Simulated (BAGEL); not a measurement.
# A workflow on Si2NH6Cl (SMILES N[SiH]([SiH3])Cl)

Aim: the energy (HF/def2-SVP), then a single-point energy (NEVPT2(2,2)/def2-SVP) of Si2NH6Cl. 

The calculation is run with BAGEL 1.2.2.

1 further run of the same task is left out (set aside as unsound or not needed).

### Step 1. The structure to begin with

The species is Si2NH6Cl (10 atoms), meant as a singlet with charge 0. As SMILES, `N[SiH]([SiH3])Cl`. One bond was lengthened or shortened from a relaxed shape.

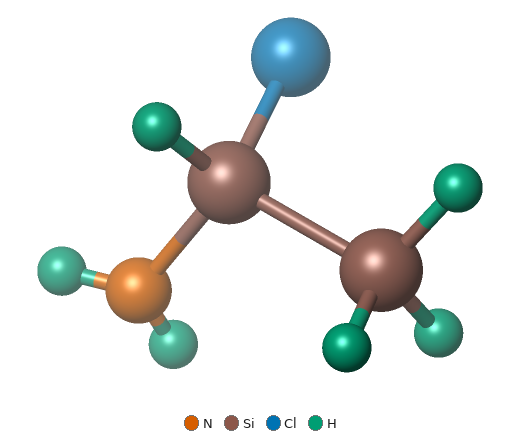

Viewed from a chosen angle; nitrogen orange, silicon brown, chlorine blue, hydrogen teal.

### Step 2. A single-point energy at HF/def2-SVP (density fitting with svp-jkfit) (run 1)

input.json

```json
{ "bagel": [

{
  "title": "molecule",
  "basis": "svp",
  "df_basis": "svp-jkfit",
  "geometry": [
    { "atom": "N", "xyz": [    -1.06232844,     3.55801225,    -0.79912927 ] },
    { "atom": "Si", "xyz": [    -0.16761871,     0.04610932,    -1.57735440 ] },
    { "atom": "Si", "xyz": [     1.28123431,    -1.94792969,     2.08550175 ] },
    { "atom": "Cl", "xyz": [    -3.15508674,    -2.14635093,    -2.90715467 ] },
    { "atom": "H", "xyz": [    -2.13266932,     3.96789385,     0.72115539 ] },
    { "atom": "H", "xyz": [    -1.35939339,     4.80882197,    -2.20489654 ] },
    { "atom": "H", "xyz": [     1.68015550,     0.11338357,    -3.68156444 ] },
    { "atom": "H", "xyz": [     1.64821913,    -4.69143408,     1.61590481 ] },
    { "atom": "H", "xyz": [    -0.63513695,    -1.61344817,     4.11865809 ] },
    { "atom": "H", "xyz": [     3.70934341,    -0.81749552,     2.93928001 ] }
  ]
},

{
  "title": "hf"
},

{
  "title": "print",
  "file": "orbitals.molden",
  "orbitals": true
}

]}
```

Started as:

```bash
$ BAGEL_NUM_THREADS=1 BAGEL input.json > input.out
```

Standard output:

```text
* using 1 threads per process

  ===============================================================
  ===============================================================

  *** Geometry ***

  { "atom" : "N", "xyz" : [     -1.062328,      3.558012,     -0.799129 ] },
  { "atom" : "Si", "xyz" : [     -0.167619,      0.046109,     -1.577354 ] },
  { "atom" : "Si", "xyz" : [      1.281234,     -1.947930,      2.085502 ] },
  { "atom" : "Cl", "xyz" : [     -3.155087,     -2.146351,     -2.907155 ] },
  { "atom" : "H", "xyz" : [     -2.132669,      3.967894,      0.721155 ] },
  { "atom" : "H", "xyz" : [     -1.359393,      4.808822,     -2.204897 ] },
  { "atom" : "H", "xyz" : [      1.680155,      0.113384,     -3.681564 ] },
  { "atom" : "H", "xyz" : [      1.648219,     -4.691434,      1.615905 ] },
  { "atom" : "H", "xyz" : [     -0.635137,     -1.613448,      4.118658 ] },
  { "atom" : "H", "xyz" : [      3.709343,     -0.817496,      2.939280 ] },

  Number of auxiliary basis functions:      569

  Since a DF basis is specified, we compute 2- and 3-index integrals:
    o Being stored without compression. Storage requirement is 0.044 GB

  Number of basis functions:       98
  Number of electrons      :       58

    * METHOD: MOLECULE                             0.37

  *** RHF ***

  === Nuclear Repulsion ===
   266.8992213621

      * DIIS with orbital gradients will be used.

  === RHF iteration (svp) ===
      0      -1094.80835580          0.01509873           0.16
      1      -1094.93241269          0.00941715           0.15
      2      -1094.98747276          0.00122620           0.12
      3      -1094.98925869          0.00024402           0.12
      4      -1094.98933478          0.00006232           0.12
      5      -1094.98934136          0.00001804           0.11
      6      -1094.98934209          0.00000541           0.14
      7      -1094.98934216          0.00000169           0.15
      8      -1094.98934216          0.00000041           0.12
      9      -1094.98934216          0.00000011           0.12
     10      -1094.98934216          0.00000005           0.14
     11      -1094.98934216          0.00000001           0.12
     12      -1094.98934216          0.00000000           0.12
    * SCF iteration converged.

    * Permanent dipole moment:
           (   -0.219545,    -0.340467,    -0.186442) a.u.

    * METHOD: HF                                   1.95

    * METHOD: PRINT                                0.04

  ===============================================================
```

Wall time 2.8 s (1 thread of AMD EPYC 7R43 (Zen 3), shared host); peak memory 0.17 GiB.

### Step 3. A single-point energy at NEVPT2(2,2)/def2-SVP (density fitting with svp-jkfit) (run 2)

nevpt2.json

```json
{ "bagel" : [

{
  "title" : "molecule",
  "basis" : "svp",
  "df_basis" : "svp-jkfit",
  "geometry" : [
    { "atom" : "N", "xyz" : [ -1.06232844,  3.55801225, -0.79912927 ] },
    { "atom" : "Si", "xyz" : [ -0.16761871,  0.04610932, -1.57735440 ] },
    { "atom" : "Si", "xyz" : [  1.28123431, -1.94792969,  2.08550175 ] },
    { "atom" : "Cl", "xyz" : [ -3.15508674, -2.14635093, -2.90715467 ] },
    { "atom" : "H", "xyz" : [ -2.13266932,  3.96789385,  0.72115539 ] },
    { "atom" : "H", "xyz" : [ -1.35939339,  4.80882197, -2.20489654 ] },
    { "atom" : "H", "xyz" : [  1.68015550,  0.11338357, -3.68156444 ] },
    { "atom" : "H", "xyz" : [  1.64821913, -4.69143408,  1.61590481 ] },
    { "atom" : "H", "xyz" : [ -0.63513695, -1.61344817,  4.11865809 ] },
    { "atom" : "H", "xyz" : [  3.70934341, -0.81749552,  2.93928001 ] }
  ]
},
{
  "title" : "hf"
},
{
  "title" : "casscf",
  "nstate" : 1,
  "nact" : 2,
  "nclosed" : 28,
  "active" : [22, 30],
  "maxiter" : 200,
  "natocc" : "true"
},
{
  "title" : "nevpt2",
  "nstate" : 1,
  "nact" : 2,
  "nclosed" : 28,
  "active" : [22, 30],
  "maxiter" : 200,
  "natocc" : "true",
  "ncore" : 16
},
{
  "title" : "print",
  "file" : "orbitals.molden",
  "orbitals" : "true"
}

]}
```

Started as:

```bash
$ BAGEL_NUM_THREADS=1 BAGEL nevpt2.json > nevpt2.out
```

Standard output:

```text
* using 1 threads per process

  ===============================================================
  ===============================================================

  *** Geometry ***

  { "atom" : "N", "xyz" : [     -1.062328,      3.558012,     -0.799129 ] },
  { "atom" : "Si", "xyz" : [     -0.167619,      0.046109,     -1.577354 ] },
  { "atom" : "Si", "xyz" : [      1.281234,     -1.947930,      2.085502 ] },
[... 6 lines of this table left out ...]
  { "atom" : "H", "xyz" : [      3.709343,     -0.817496,      2.939280 ] },

  Number of auxiliary basis functions:      569

  Since a DF basis is specified, we compute 2- and 3-index integrals:
    o Being stored without compression. Storage requirement is 0.044 GB

  Number of basis functions:       98
  Number of electrons      :       58

    * METHOD: MOLECULE                             0.37

  *** RHF ***

[... 11 lines left out ...]
    * SCF iteration converged.
[... 1 line left out ...]
    * Permanent dipole moment:
[... 27 lines left out ...]
    * Second-order optimization converged. *

     guess   0:   closed 1.                   open ..

  === FCI iteration ===

      0  0     -1094.98896550     8.12e-02      0.00
      1  0     -1095.00772391     1.51e-03      0.00
      2  0 *   -1095.00773462     1.47e-15      0.00

     * ci vector, state   0, <S^2> = 0.0000
       2.     0.9933892184
       .2    -0.1147948642

    * METHOD: CASSCF                              12.22

    * freezing 16 orbitals

  === DF-NEVPT2 calculation ===

    * 3-index integral transformation done
    * assembly done

      NEVPT2 correlation energy:   -0.4819965276      0.24

          (+0)     -0.3989090132
          (+0)'    -0.0332378006
          (+1)     -0.0091320437
          (+1)'    -0.0000000000
          (+2)     -0.0003457951
          (-1)     -0.0352840947
          (-1)'     0.0000000000
          (-2)     -0.0050877803

      NEVPT2 total energy:       -1095.4897311441

    * METHOD: NEVPT2                               0.48

    * METHOD: PRINT                                0.04

  ===============================================================
```

It took 16 s on 1 thread of AMD EPYC 7R43 (Zen 3), shared host; peak memory 0.17 GiB.

### Step 4. Summary of results

```
                                 quantity           value
         run 1, HF/def2-SVP: total energy  -1094.98934 Eh
        run 1, HF/def2-SVP: dipole moment          1.13 D
          run 1, HF/def2-SVP: HOMO energy       -10.76 eV
          run 1, HF/def2-SVP: LUMO energy         3.18 eV
        run 1, HF/def2-SVP: HOMO–LUMO gap        13.94 eV
run 2, NEVPT2(2,2)/def2-SVP: total energy  -1095.48973 Eh
```
